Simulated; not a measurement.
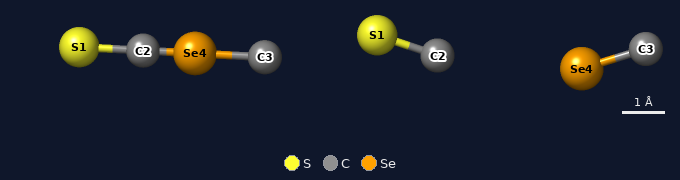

Two geometries of C2SeS, drawn at one scale. One is the start of a relaxation, the other its converged end. Style: ball-and-stick. Shown at a tilt.

Method: RKS PBE-D4/def2-SVP. (force threshold 0.03 eV/Å; at most 250 steps)

Which one is relaxed?

Answer. The right one is the relaxed one. Over 38 accepted moves (43 points after the start) the energy falls by 1102.5 kJ/mol. Largest force component: 35 eV/Å at the start, 0.0053 eV/Å at the end. The line search rejected the trial steps at points 16, 21, 26, 42 of the run, counted from 0. 1 step only repeated the SCF at the same geometry. The forces were under the threshold at step 20 (counted from 0), but the run went on from there. The largest move after the best rigid fit is that of Se4, 1.20 Å. Largest moves by element: Se 1.20 Å, C 1.14 Å, S 1.06 Å. Among the contacts that change: C2–Se4 1.272 → 3.541 Å, S1–Se4 2.839 → 5.053 Å, C3–Se4 1.709 → 1.693 Å, S1–C2 1.566 → 1.551 Å. Bonds break, among them: C2–Se4 (1.27 → 3.54 Å). The run took 98 s on 2 threads of Arm Neoverse V2 (shared host).
